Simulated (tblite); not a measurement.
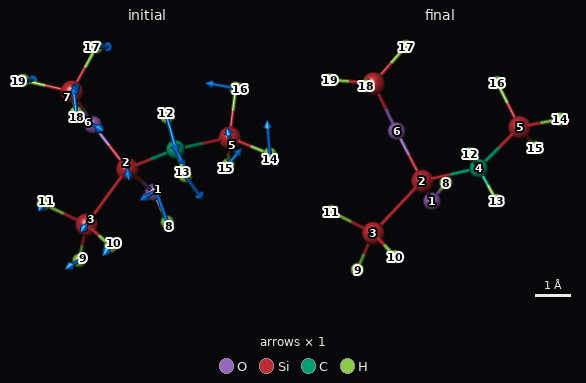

The structure of CH12O2Si4 before (left) and after (right) a relaxation, at one scale. The blue arrows give the displacements, at their true length.

The picture is a ball-and-stick view, seen at a tilt.

Computed with tblite, GFN2-xTB geometry optimisation, gas phase. 

Question: What changed between the two?

Answer: The energy falls by 1.083 eV in 207 geometry steps. The largest move after the best rigid fit is that of H8, 1.43 Å. Largest moves by element: H 1.43 Å, O 0.65 Å, C 0.62 Å, Si 0.42 Å. Among the contacts that change: Si2–Si7 2.852 → 3.174 Å, O1–Si2 1.729 → 1.628 Å, O6–Si7 1.695 → 1.613 Å, Si2–O6 1.699 → 1.638 Å. Among the angles between lasting bonds that change: Si2–O6–Si7 114.4° → 155.0°, Si2–O1–H8 110.7° → 121.6°, Si2–Si3–H9 106.1° → 114.1°. Among other motions, groups turn about O1–Si2 by about 145°, C4–Si5 by about 40°, Si2–C4 by about 35°.

Cost: the GFN2-xTB geometry optimisation behind this (19 atoms in its input) took 1.8 s of wall time on one thread of Intel Xeon 6975P-C, with a peak memory of 0.18 GiB. The host was shared with other jobs.
